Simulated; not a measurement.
Input of the run:

```
crystal:
  lattice:
    - [0.0, 2.056361, 2.056361]
    - [2.056361, 0.0, 2.056361]
    - [2.056361, 2.056361, 0.0]
  atoms:
    - { symbol: F, position: [0.0, 0.0, 0.0] }
    - { symbol: F, position: [0.25, 0.25, 0.25] }
  symmetry: { tolerance: 0.0003 }
kpoints:
  mp_grid: { grid: [14, 14, 14], shift: [0, 0, 0] }
  band_path:
    path:
      - [0.375, 0.375, 0.75]
      - [0.0, 0.0, 0.0]
      - [0.5, 0.5, 0.5]
      - [0.5, 0.25, 0.75]
      - [0.5, 0.0, 0.5]
    npoints: 13
magnetization:
  spin_polarized: false
scf:
  occupations: { method: cold, width: 0.2197 }
  lower_state_search: "off"
  max_iter: 200
hamiltonian:
  pseudopotentials: { kind: paw }
  xc: r2scan
basis:
  ecutwfc: 500
  fft_grid_basis: typed
output:
  forces: true
  stress: true
  eigenvalues: true
  bader: true
  populations: true
  elf: true
  write_potential: true
  volumetric_format: npy
  dos:
    e_range: [-12, 8]
    de: 0.05
    projected: { site_lists: { F: [F] } }
checkpoint:
  read: saved_state
```

Predict the main features of the band structure. The path is K–Γ–L–W–X.

A metal: 2 bands cross the Fermi level along this path. Bands cross the Fermi level on K–Γ and L–W, and not on Γ–L and W–X. At K the nearest levels lie 2.30 eV below and 0.26 eV above the Fermi level.

The structure was built from a prototype or by substitution, so it need not be a known phase. The cell is at 67 GPa in this functional.

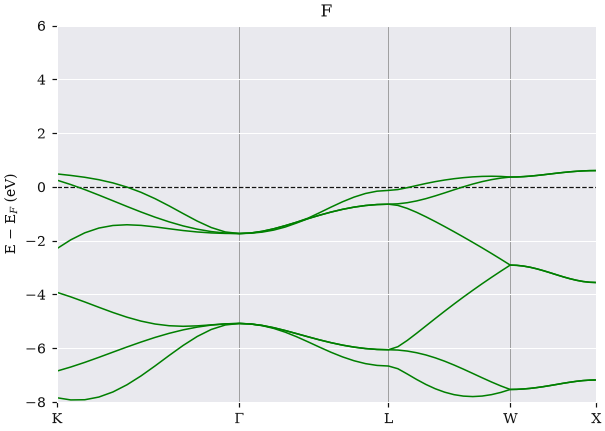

Band structure. Energies are counted from the Fermi level.

Simulated data, not a measurement (program: the program).

Timing: the run behind this (2 atoms in its input, 3 SCF iterations) took 8.9 s (wall time) on one thread (processor not recorded). The program was a development build.
